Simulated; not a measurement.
**Run report: CmP, geometry relaxation (part 1 of 2)**

- system: CmP (Cmcm, 4 atoms in the cell)
- method: DFT PBEsol, scalar-relativistic, plane waves, PAW, spin-polarised

The structure was built on a prototype by a generator; it need not be a known phase. It belongs to a series of runs on one base structure; here: volume 23.208 Å³/atom. Figures and captions count atoms from 1; the log counts them from 0 in places.

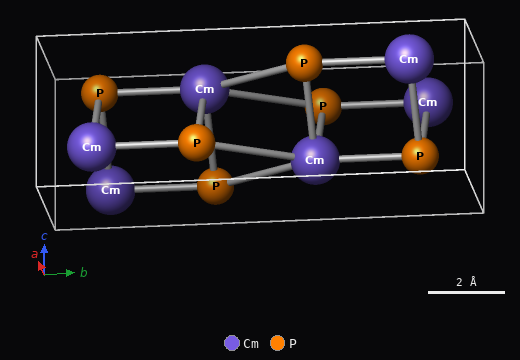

*The structure as given in the input (ball-and-stick view of the cell 2 times as large as that of the calculation, set on its symmetry axes, seen at an oblique angle).*

## Input
```yaml
crystal:
  lattice:
    - [1.9180009304, -5.7525337786, 0.0]
    - [1.9180009304, 5.7525337786, 0.0]
    - [0.0, 0.0, 4.2068108518]
  atoms:
    - { symbol: Cm, position: [0.8707076855, 0.1292923145, 0.25], spin: 7.31 }
    - { symbol: Cm, position: [0.1292923145, 0.8707076855, 0.75], spin: 7.31 }
    - { symbol: P, position: [0.6258897543, 0.3741102457, 0.25] }
    - { symbol: P, position: [0.3741102457, 0.6258897543, 0.75] }
basis:
  ecutwfc: 420
  ecutrho_ratio: 4
kpoints:
  mp_grid: { grid: [6, 6, 4] }
hamiltonian:
  xc: pbesol
scf:
  occupations: { method: gaussian, width: 0.05 }
output:
  forces: true
  stress: true
  eigenvalues: true
  populations: true
magnetization:
  spin_polarized: true
relax:
  f_tol: 0.04
  max_steps: 40
  cell: { stress_tol: 0.4, fix: [volume] }
```

Launched with:
```bash
dft run input.yaml --threads 4 --pin off --max-ram 4096MiB --backend cpu --events-out ev --progress --plain --runs-dir out
```

## What the program printed
```
Cm: projections on atomic orbitals take those of the free atom [Xe 4f14 5d10] 5f7 6s2 6p6 6d1 7s2, of charge +0.00 (hamiltonian.pseudopotentials.projection_atoms); the dataset's partial waves leave at most 1.5e-4 of an orbital's norm unspanned inside its sphere
Engine: dft, aarch64-unknown-linux-gnu
Pseudopotentials: kind: paw
Pseudopotential: Cm, paw, valence charge 18, recommended cutoff 420 eV (normal), Cm.paw
Pseudopotential: P, paw, valence charge 5, recommended cutoff 420 eV (normal), P.paw
Functional definition: PBEsol
  exchange = pbesol_x
  correlation = pbesol_c
Crystal: 4 atoms, lattice volume = 92.831 Å³
Basis set: ecut = 420 eV, 1827 PW (Γ), exchange–correlation on 90×90×60 points (8 copies of the dense FFT grid, shifted against one another)
Bands: 37, of which v1, the nominal top of the filled ones, is band 23 counted from 1 (22 counted from 0)
Symmetry: 8 space group operations
Space group: Cmcm (ITA 63), of the structure as read, at distance tolerance 4.5e-5 Å
Magnetic group: BNS 63.457 (UNI 555), of the structure as read, at distance tolerance 4.5e-5 Å
k-points: 39 of 144
Non-local potential: Cm, projectors of the file, l = 0: 3, l = 1: 2, l = 2: 2, l = 3: 3
Non-local potential: P, projectors of the file, l = 0: 2, l = 1: 2, l = 2: 2
PAW form: soft (Blöchl's): semilocal exchange-correlation on the pseudo side does not see the compensation charge
PAW frozen core: Cm, regenerated for the run's functional, and the local potential with it (the file was generated under x = pbe(κ = 0.804, μ = 0.2195149727645171), c = pbe(β = 0.06672455060314922))
PAW frozen core: P, regenerated for the run's functional, and the local potential with it (the file was generated under x = pbe(κ = 0.804, μ = 0.2195149727645171), c = pbe(β = 0.06672455060314922))
PAW one-centre angular grid: Cm, 590 points (default); XC on 64 Gauss nodes
PAW one-centre angular grid: P, 110 points (default); XC on 64 Gauss nodes
Initial density: superposition of atomic densities (chi_scale 0.1, normalization cell, long waves kept (reshape's long-wave potential 0.00 eV rms))
Starting moments: Σ|m| = 14.62 μB on 2 of 4 sites
Initial wavefunctions: pseudopotential atomic-orbital guess
Functional: x = pbesol(κ = 0.804, μ = 0.12345679012345678), c = pbesol(β = 0.046)
iter 1 solved again at ethr=1.70e-3 eV; its pass at ethr=3.10e-3 eV (dr2=7.82e-1 eV) is discarded
SCF iter   1: F=—  HF=-33472.675351 eV  |F-HF|=—  |Δ(HF+E_count)|=         —  Δρ=1.42e-2 (↑1.39e-2 ↓1.42e-2)  dr2=7.86e-1  dr2_m=2.72e-2  M=13.917 μB ∫|m|=14.165 μB  β_m=0.30  ethr=1.70e-3  ⟨swp⟩=1.0  Hψ=16420  notcnv=0
Mixer restart at iter 1: flushing history
preconditioner: auto → Kerker (q_TF=auto, 2.427 Å⁻¹)  [metal: Δε(μ)=0.031 eV  Ē_g=10.627 eV  σ=0.050 eV  W_gap=0.32  n_scr=26 (ndim 8)  ℏωp=25.0 eV  f_vac=0.000  D(μ)=0.42/eV (n_scr^D=0)]
spin=Collinear: Kerker preconditioning applied to the charge; magnetization (m = ρ↑ − ρ↓) channel mixes plain (no charge-response kernel on spin).
SCF iter   2: F=—  HF=-33472.614523 eV  |F-HF|=—  |Δ(HF+E_count)|=   6.08e-2  Δρ=1.10e-2 (↑1.07e-2 ↓1.10e-2)  dr2=4.85e-1  dr2_m=1.41e-2  M=13.916 μB ∫|m|=14.185 μB  β_m=0.65  ethr=1.70e-3  ⟨swp⟩=1.3  Hψ=2922  notcnv=0
SCF iter   3: F=—  HF=-33472.530831 eV  |F-HF|=—  |Δ(HF+E_count)|=   8.37e-2  Δρ=1.51e-3 (↑1.51e-3 ↓1.30e-3)  dr2=6.23e-3  dr2_m=3.36e-4  M=13.911 μB ∫|m|=14.259 μB  β_m=0.78  ethr=1.05e-3  ⟨swp⟩=2.3  Hψ=5185  notcnv=0  defer=3
SCF iter   4: F=—  HF=-33472.531504 eV  |F-HF|=—  |Δ(HF+E_count)|=         —  Δρ=5.47e-4 (↑5.18e-4 ↓5.47e-4)  dr2=1.23e-3  dr2_m=3.76e-5  M=13.913 μB ∫|m|=14.268 μB  β_m=0.78  ethr=1.36e-5  ⟨swp⟩=2.3  Hψ=5491  notcnv=0  defer=14
Mixer restart at iter 4: flushing history
SCF iter   5: F=—  HF=-33472.531758 eV  |F-HF|=—  |Δ(HF+E_count)|=   2.55e-4  Δρ=2.91e-4 (↑2.61e-4 ↓2.91e-4)  dr2=4.20e-4  dr2_m=3.53e-6  M=13.914 μB ∫|m|=14.272 μB  β_m=0.85  ethr=2.68e-6  ⟨swp⟩=2.5  Hψ=4783  notcnv=0  defer=14
SCF iter   6: F=—  HF=-33472.531991 eV  |F-HF|=—  |Δ(HF+E_count)|=   2.32e-4  Δρ=1.90e-4 (↑1.90e-4 ↓1.45e-4)  dr2=1.01e-4  dr2_m=1.10e-5  M=13.914 μB ∫|m|=14.274 μB  β_m=0.92  ethr=9.13e-7  ⟨swp⟩=2.6  Hψ=4597  notcnv=0  defer=16
SCF iter   7: F=—  HF=-33472.531996 eV  |F-HF|=—  |Δ(HF+E_count)|=   5.36e-6  Δρ=3.16e-5 (↑3.16e-5 ↓3.10e-5)  dr2=7.67e-6  dr2_m=7.25e-8  M=13.914 μB ∫|m|=14.276 μB  β_m=0.96  ethr=2.20e-7  ⟨swp⟩=2.1  Hψ=4082  notcnv=0  defer=18
SCF iter   8: F=—  HF=-33472.531999 eV  |F-HF|=—  |Δ(HF+E_count)|=   3.23e-6  Δρ=2.24e-5 (↑1.19e-5 ↓2.24e-5)  dr2=1.31e-6  dr2_m=9.64e-8  M=13.914 μB ∫|m|=14.276 μB  β_m=0.98  ethr=1.67e-8  ⟨swp⟩=2.0  Hψ=3996  notcnv=0  defer=18
SCF iter   9: F=—  HF=-33472.532001 eV  |F-HF|=—  |Δ(HF+E_count)|=   1.38e-6  Δρ=9.01e-6 (↑3.53e-6 ↓9.01e-6)  dr2=2.28e-7  dr2_m=1.24e-8  M=13.914 μB ∫|m|=14.276 μB  β_m=0.99  ethr=2.84e-9  ⟨swp⟩=2.0  Hψ=4076  notcnv=0  defer=18
SCF iter  10: F=—  HF=-33472.532001 eV  |F-HF|=—  |Δ(HF+E_count)|=   1.78e-8  Δρ=1.94e-6 (↑1.94e-6 ↓1.49e-6)  dr2=1.85e-8  dr2_m=1.47e-10  M=13.914 μB ∫|m|=14.276 μB  β_m=1.00  ethr=4.95e-10  ⟨swp⟩=2.2  Hψ=4704  notcnv=0  defer=18
iter 11 did not close the SCF: its close was put off until two iterations running show no level that it waits for move by more than its bar (scf_convergence_deferred on its scf_iter line)
SCF iter  11: F=-33472.532001 eV  HF=-33472.532001 eV  |F-HF|=2.60e-9  |Δ(HF+E_count)|=   6.46e-9  Δρ=9.06e-7 (↑9.06e-7 ↓8.89e-7)  dr2=3.23e-9  dr2_m=7.67e-12  M=13.914 μB ∫|m|=14.276 μB  β_m=1.00  ethr=4.02e-11  ⟨swp⟩=4.6  Hψ=11465  notcnv=0
iter 12 did not close the SCF: its close was put off until two iterations running show no level that it waits for move by more than its bar (scf_convergence_deferred on its scf_iter line)
SCF iter  12: F=-33472.532001 eV  HF=-33472.532001 eV  |F-HF|=4.37e-11  |Δ(HF+E_count)|=  6.91e-10  Δρ=1.87e-7 (↑9.70e-8 ↓1.87e-7)  dr2=1.05e-10  dr2_m=6.39e-12  M=13.914 μB ∫|m|=14.276 μB  β_m=1.00  ethr=7.01e-12  ⟨swp⟩=1.2  Hψ=7715  notcnv=0
SCF iter  13: F=-33472.532001 eV  HF=-33472.532001 eV  |F-HF|=7.28e-12  |Δ(HF+E_count)|=    0.00e0  Δρ=5.37e-8 (↑4.66e-8 ↓5.37e-8)  dr2=8.20e-12  dr2_m=1.18e-12  M=13.914 μB ∫|m|=14.276 μB  ethr=1.00e-12  ⟨swp⟩=1.0  Hψ=6085  notcnv=0
SCF 1 converged in 13 iterations: F = -33472.532001 eV  dr2 = 8.20e-12
  greatest PAW one-centre occupation: 0.994 electrons in one spin orbital (limit 2), on the Cm atom at site 1 (counted from 0), in its partial waves of l = 0
relax step   1: F+E_penalty+E_count = -33472.53200056 eV  Δ(F+E_penalty+E_count) = +0.000e0 eV  max|allowed force component| = 1.750e-1 eV/Å  Δτ_max = 0.0000 Å  P = -3.382 GPa  Ω = 92.831 Å³  fix = [volume]  reactions: volume -3.382 GPa  (13 SCF iters, dr2 threshold 1.00e-7 eV, accepted)
Basis set: ecut = 420 eV, 1823 PW (Γ), exchange–correlation on 90×90×60 points (8 copies of the dense FFT grid, shifted against one another)
Initial density: handed on by an earlier stage of this run
Starting moments: Σ|m| = 14.62 μB on 2 of 4 sites; this step starts from the density that it was given
Initial wavefunctions: those handed on with the density
iter 1 solved again at ethr=5.63e-4 eV; its pass at ethr=3.10e-3 eV (dr2=2.59e-1 eV) is discarded
SCF iter   1: F=—  HF=-33472.117221 eV  |F-HF|=—  |Δ(HF+E_count)|=         —  Δρ=3.24e-2 (↑2.85e-2 ↓3.24e-2)  dr2=2.62e-1  dr2_m=7.76e-1  M=13.957 μB ∫|m|=14.305 μB  β_m=0.30  ethr=5.63e-4  ⟨swp⟩=1.4  Hψ=15874  notcnv=0
preconditioner: auto → Kerker (q_TF=auto, 2.427 Å⁻¹)  [metal: Δε(μ)=0.043 eV  Ē_g=10.588 eV  σ=0.050 eV  W_gap=0.45  n_scr=26 (ndim 8)  ℏωp=25.0 eV  f_vac=0.000  D(μ)=0.62/eV (n_scr^D=0)]
spin=Collinear: Kerker preconditioning applied to the charge; magnetization (m = ρ↑ − ρ↓) channel mixes plain (no charge-response kernel on spin).
SCF iter   2: F=—  HF=-33472.322887 eV  |F-HF|=—  |Δ(HF+E_count)|=   2.06e-1  Δρ=2.34e-2 (↑2.06e-2 ↓2.34e-2)  dr2=1.59e-1  dr2_m=4.04e-1  M=13.953 μB ∫|m|=14.301 μB  β_m=0.65  ethr=5.63e-4  ⟨swp⟩=2.0  Hψ=3332  notcnv=0
SCF iter   3: F=—  HF=-33472.527974 eV  |F-HF|=—  |Δ(HF+E_count)|=   2.05e-1  Δρ=8.37e-4 (↑8.07e-4 ↓8.37e-4)  dr2=4.38e-3  dr2_m=2.32e-4  M=13.933 μB ∫|m|=14.277 μB  β_m=0.81  ethr=3.45e-4  ⟨swp⟩=2.8  Hψ=5990  notcnv=0
SCF iter   4: F=—  HF=-33472.527433 eV  |F-HF|=—  |Δ(HF+E_count)|=   5.42e-4  Δρ=3.92e-4 (↑3.92e-4 ↓3.29e-4)  dr2=1.10e-3  dr2_m=1.99e-5  M=13.931 μB ∫|m|=14.271 μB  β_m=0.85  ethr=9.53e-6  ⟨swp⟩=2.2  Hψ=4460  notcnv=0
SCF iter   5: F=—  HF=-33472.527243 eV  |F-HF|=—  |Δ(HF+E_count)|=   1.89e-4  Δρ=1.62e-4 (↑1.62e-4 ↓1.00e-4)  dr2=1.27e-4  dr2_m=3.75e-6  M=13.930 μB ∫|m|=14.267 μB  β_m=0.83  ethr=2.40e-6  ⟨swp⟩=2.4  Hψ=4465  notcnv=0
SCF iter   6: F=—  HF=-33472.527232 eV  |F-HF|=—  |Δ(HF+E_count)|=   1.14e-5  Δρ=4.90e-5 (↑4.08e-5 ↓4.90e-5)  dr2=1.28e-5  dr2_m=4.72e-7  M=13.930 μB ∫|m|=14.266 μB  β_m=0.91  ethr=2.76e-7  ⟨swp⟩=2.3  Hψ=4227  notcnv=0
SCF iter   7: F=—  HF=-33472.527231 eV  |F-HF|=—  |Δ(HF+E_count)|=   3.93e-7  Δρ=1.38e-5 (↑1.05e-5 ↓1.38e-5)  dr2=5.04e-7  dr2_m=2.52e-8  M=13.930 μB ∫|m|=14.266 μB  β_m=0.96  ethr=2.78e-8  ⟨swp⟩=2.2  Hψ=4146  notcnv=0
SCF iter   8: F=—  HF=-33472.527232 eV  |F-HF|=—  |Δ(HF+E_count)|=   6.88e-7  Δρ=5.05e-6 (↑5.05e-6 ↓3.45e-6)  dr2=9.02e-8  dr2_m=1.33e-9  M=13.930 μB ∫|m|=14.266 μB  β_m=0.98  ethr=1.09e-9  ⟨swp⟩=2.4  Hψ=4652  notcnv=0
SCF iter   9: F=-33472.527232 eV  HF=-33472.527232 eV  |F-HF|=7.12e-9  |Δ(HF+E_count)|=   2.54e-8  Δρ=1.80e-6 (↑1.27e-6 ↓1.80e-6)  dr2=1.27e-8  dr2_m=1.70e-10  M=13.930 μB ∫|m|=14.266 μB  ethr=1.96e-10  ⟨swp⟩=3.2  Hψ=10641  notcnv=0
SCF 2 converged in 9 iterations: F = -33472.527232 eV  dr2 = 1.27e-8
relax step   2: F+E_penalty+E_count = -33472.52723216 eV  Δ(F+E_penalty+E_count) = +4.768e-3 eV  max|allowed force component| = 4.805e-1 eV/Å  Δτ_max = 0.0966 Å  P = -5.168 GPa  Ω = 92.831 Å³  energy of the carried Pulay correction = +3.097e-17 eV  fix = [volume]  (9 SCF iters, dr2 threshold 4.00e-7 eV, rejected (line search))
Basis set: ecut = 420 eV, 1839 PW (Γ), exchange–correlation on 90×90×60 points (8 copies of the dense FFT grid, shifted against one another)
iter 1 solved again at ethr=2.31e-4 eV; its pass at ethr=3.10e-3 eV (dr2=1.06e-1 eV) is discarded
SCF iter   1: F=—  HF=-33472.370388 eV  |F-HF|=—  |Δ(HF+E_count)|=         —  Δρ=2.15e-2 (↑1.91e-2 ↓2.15e-2)  dr2=1.06e-1  dr2_m=3.45e-1  M=13.915 μB ∫|m|=14.258 μB  β_m=0.30  ethr=2.31e-4  ⟨swp⟩=1.7  Hψ=15041  notcnv=0
preconditioner: auto → Kerker (q_TF=auto, 2.427 Å⁻¹)  [metal: Δε(μ)=0.010 eV  Ē_g=10.597 eV  σ=0.050 eV  W_gap=0.11  n_scr=26 (ndim 8)  ℏωp=25.0 eV  f_vac=0.000  D(μ)=0.60/eV (n_scr^D=0)]
spin=Collinear: Kerker preconditioning applied to the charge; magnetization (m = ρ↑ − ρ↓) channel mixes plain (no charge-response kernel on spin).
SCF iter   2: F=—  HF=-33472.461924 eV  |F-HF|=—  |Δ(HF+E_count)|=   9.15e-2  Δρ=1.55e-2 (↑1.38e-2 ↓1.55e-2)  dr2=6.37e-2  dr2_m=1.80e-1  M=13.916 μB ∫|m|=14.259 μB  β_m=0.65  ethr=2.31e-4  ⟨swp⟩=2.0  Hψ=3475  notcnv=0
SCF iter   3: F=—  HF=-33472.553916 eV  |F-HF|=—  |Δ(HF+E_count)|=   9.20e-2  Δρ=5.09e-4 (↑5.09e-4 ↓4.97e-4)  dr2=2.17e-3  dr2_m=6.08e-5  M=13.917 μB ∫|m|=14.265 μB  β_m=0.82  ethr=1.38e-4  ⟨swp⟩=2.4  Hψ=5830  notcnv=0
SCF iter   4: F=—  HF=-33472.553660 eV  |F-HF|=—  |Δ(HF+E_count)|=   2.56e-4  Δρ=2.37e-4 (↑2.37e-4 ↓2.17e-4)  dr2=4.87e-4  dr2_m=1.28e-5  M=13.917 μB ∫|m|=14.268 μB  β_m=0.91  ethr=4.71e-6  ⟨swp⟩=2.2  Hψ=3894  notcnv=0
SCF iter   5: F=—  HF=-33472.553587 eV  |F-HF|=—  |Δ(HF+E_count)|=   7.31e-5  Δρ=1.67e-4 (↑1.67e-4 ↓6.03e-5)  dr2=5.93e-5  dr2_m=5.10e-6  M=13.917 μB ∫|m|=14.270 μB  β_m=0.80  ethr=1.06e-6  ⟨swp⟩=2.3  Hψ=4185  notcnv=0
SCF iter   6: F=—  HF=-33472.553562 eV  |F-HF|=—  |Δ(HF+E_count)|=   2.52e-5  Δρ=3.02e-5 (↑3.02e-5 ↓2.85e-5)  dr2=4.92e-6  dr2_m=4.72e-8  M=13.917 μB ∫|m|=14.271 μB  β_m=0.90  ethr=1.29e-7  ⟨swp⟩=2.0  Hψ=4542  notcnv=0
SCF iter   7: F=—  HF=-33472.553562 eV  |F-HF|=—  |Δ(HF+E_count)|=   1.08e-7  Δρ=7.84e-6 (↑6.33e-6 ↓7.84e-6)  dr2=2.34e-7  dr2_m=3.29e-9  M=13.917 μB ∫|m|=14.271 μB  β_m=0.95  ethr=1.07e-8  ⟨swp⟩=2.3  Hψ=4269  notcnv=0
SCF iter   8: F=—  HF=-33472.553562 eV  |F-HF|=—  |Δ(HF+E_count)|=   1.97e-7  Δρ=2.30e-6 (↑2.30e-6 ↓1.69e-6)  dr2=1.52e-8  dr2_m=5.95e-10  M=13.917 μB ∫|m|=14.271 μB  β_m=0.97  ethr=5.08e-10  ⟨swp⟩=2.5  Hψ=4231  notcnv=0
SCF iter   9: F=—  HF=-33472.553562 eV  |F-HF|=—  |Δ(HF+E_count)|=   5.90e-9  Δρ=6.82e-7 (↑6.82e-7 ↓6.03e-7)  dr2=2.03e-9  dr2_m=1.95e-11  M=13.917 μB ∫|m|=14.271 μB  β_m=0.99  ethr=3.31e-11  ⟨swp⟩=2.3  Hψ=4510  notcnv=0
iter 10 did not close the SCF: its close was put off until two iterations running show no level that it waits for move by more than its bar (scf_convergence_deferred on its scf_iter line)
SCF iter  10: F=-33472.553562 eV  HF=-33472.553562 eV  |F-HF|=4.00e-10  |Δ(HF+E_count)|=  3.71e-10  Δρ=3.51e-7 (↑3.02e-7 ↓3.51e-7)  dr2=5.38e-10  dr2_m=2.08e-12  M=13.917 μB ∫|m|=14.271 μB  β_m=0.99  ethr=4.41e-12  ⟨swp⟩=4.2  Hψ=12108  notcnv=0
iter 11 did not close the SCF: its close was put off until two iterations running show no level that it waits for move by more than its bar (scf_convergence_deferred on its scf_iter line)
SCF iter  11: F=-33472.553562 eV  HF=-33472.553562 eV  |F-HF|=8.73e-11  |Δ(HF+E_count)|=  5.09e-11  Δρ=1.74e-7 (↑1.04e-7 ↓1.74e-7)  dr2=1.13e-10  dr2_m=1.23e-12  M=13.917 μB ∫|m|=14.271 μB  β_m=1.00  ethr=1.17e-12  ⟨swp⟩=1.8  Hψ=7491  notcnv=0
SCF iter  12: F=-33472.553562 eV  HF=-33472.553562 eV  |F-HF|=2.91e-11  |Δ(HF+E_count)|=  7.28e-12  Δρ=2.92e-8 (↑1.55e-8 ↓2.92e-8)  dr2=2.81e-12  dr2_m=1.21e-13  M=13.917 μB ∫|m|=14.271 μB  ethr=1.00e-12  ⟨swp⟩=1.9  Hψ=6545  notcnv=0
SCF 3 converged in 12 iterations: F = -33472.553562 eV  dr2 = 2.81e-12
relax step   3: F+E_penalty+E_count = -33472.55356185 eV  Δ(F+E_penalty+E_count) = -2.156e-2 eV  max|allowed force component| = 5.663e-2 eV/Å  Δτ_max = 0.0319 Å  P = -4.343 GPa  Ω = 92.831 Å³  energy of the carried Pulay correction = +1.548e-17 eV  fix = [volume]  reactions: volume -4.343 GPa  (12 SCF iters, accepted)
Basis set: ecut = 420 eV, 1847 PW (Γ), exchange–correlation on 90×90×60 points (8 copies of the dense FFT grid, shifted against one another)
iter 1 solved again at ethr=1.51e-5 eV; its pass at ethr=3.10e-3 eV (dr2=6.96e-3 eV) is discarded
SCF iter   1: F=—  HF=-33472.554533 eV  |F-HF|=—  |Δ(HF+E_count)|=         —  Δρ=3.80e-3 (↑3.22e-3 ↓3.80e-3)  dr2=7.11e-3  dr2_m=9.93e-3  M=13.921 μB ∫|m|=14.280 μB  β_m=0.65  ethr=1.51e-5  ⟨swp⟩=2.0  Hψ=16779  notcnv=0
preconditioner: auto → Kerker (q_TF=auto, 2.427 Å⁻¹)  [metal: Δε(μ)=0.048 eV  Ē_g=10.591 eV  σ=0.050 eV  W_gap=0.47  n_scr=26 (ndim 8)  ℏωp=25.0 eV  f_vac=0.000  D(μ)=0.55/eV (n_scr^D=0)]
spin=Collinear: Kerker preconditioning applied to the charge; magnetization (m = ρ↑ − ρ↓) channel mixes plain (no charge-response kernel on spin).
SCF iter   2: F=—  HF=-33472.559086 eV  |F-HF|=—  |Δ(HF+E_count)|=   4.55e-3  Δρ=1.54e-3 (↑1.29e-3 ↓1.54e-3)  dr2=2.60e-3  dr2_m=1.53e-3  M=13.920 μB ∫|m|=14.278 μB  β_m=0.65  ethr=1.51e-5  ⟨swp⟩=2.0  Hψ=3132  notcnv=0
preconditioner: auto → Resta (q_TF=auto, 2.427 Å⁻¹)  ε∞=6.6  [insulator: Δε(μ)=0.053 eV  Ē_g=10.590 eV  σ=0.050 eV  W_gap=0.51  n_scr=26 (ndim 8)  ℏωp=25.0 eV  f_vac=0.000  D(μ)=0.50/eV (n_scr^D=0)  ε∞_Penn≈6.6]
spin=Collinear: Resta preconditioning applied to the charge; magnetization (m = ρ↑ − ρ↓) channel mixes plain (no charge-response kernel on spin).
SCF iter   3: F=—  HF=-33472.559652 eV  |F-HF|=—  |Δ(HF+E_count)|=   5.66e-4  Δρ=1.86e-4 (↑1.86e-4 ↓1.78e-4)  dr2=8.94e-5  dr2_m=1.13e-5  M=13.918 μB ∫|m|=14.275 μB  β_m=0.82  ethr=5.66e-6  ⟨swp⟩=2.0  Hψ=4673  notcnv=0
SCF iter   4: F=—  HF=-33472.559655 eV  |F-HF|=—  |Δ(HF+E_count)|=   2.48e-6  Δρ=4.63e-5 (↑3.40e-5 ↓4.63e-5)  dr2=1.76e-5  dr2_m=1.55e-7  M=13.918 μB ∫|m|=14.274 μB  β_m=0.83  ethr=1.94e-7  ⟨swp⟩=2.6  Hψ=4591  notcnv=0
SCF iter   5: F=—  HF=-33472.559653 eV  |F-HF|=—  |Δ(HF+E_count)|=   1.25e-6  Δρ=1.35e-5 (↑1.23e-5 ↓1.35e-5)  dr2=1.08e-6  dr2_m=4.17e-8  M=13.918 μB ∫|m|=14.273 μB  β_m=0.91  ethr=3.84e-8  ⟨swp⟩=2.3  Hψ=4154  notcnv=0
SCF iter   6: F=-33472.559653 eV  HF=-33472.559654 eV  |F-HF|=2.25e-7  |Δ(HF+E_count)|=   1.11e-7  Δρ=1.07e-5 (↑1.07e-5 ↓4.35e-6)  dr2=1.97e-7  dr2_m=1.32e-8  M=13.918 μB ∫|m|=14.273 μB  ethr=8.70e-10  ⟨swp⟩=4.7  Hψ=12873  notcnv=0
SCF 4 converged in 6 iterations: F = -33472.559653 eV  dr2 = 1.97e-7
relax step   4: F+E_penalty+E_count = -33472.55965332 eV  Δ(F+E_penalty+E_count) = -6.091e-3 eV  max|allowed force component| = 4.391e-2 eV/Å  Δτ_max = 0.0294 Å  P = -4.973 GPa  Ω = 92.831 Å³  energy of the carried Pulay correction = +1.548e-17 eV  fix = [volume]  reactions: volume -4.973 GPa  (6 SCF iters, dr2 threshold 4.00e-7 eV, accepted)
iter 1 solved again at ethr=6.84e-7 eV; its pass at ethr=3.10e-3 eV (dr2=3.15e-4 eV) is discarded
```

Run time: the PBEsol fixed-volume relaxation behind this (4 atoms in its input) needed 43 s (wall time) on 4 threads (processor not recorded). The program was a development build.
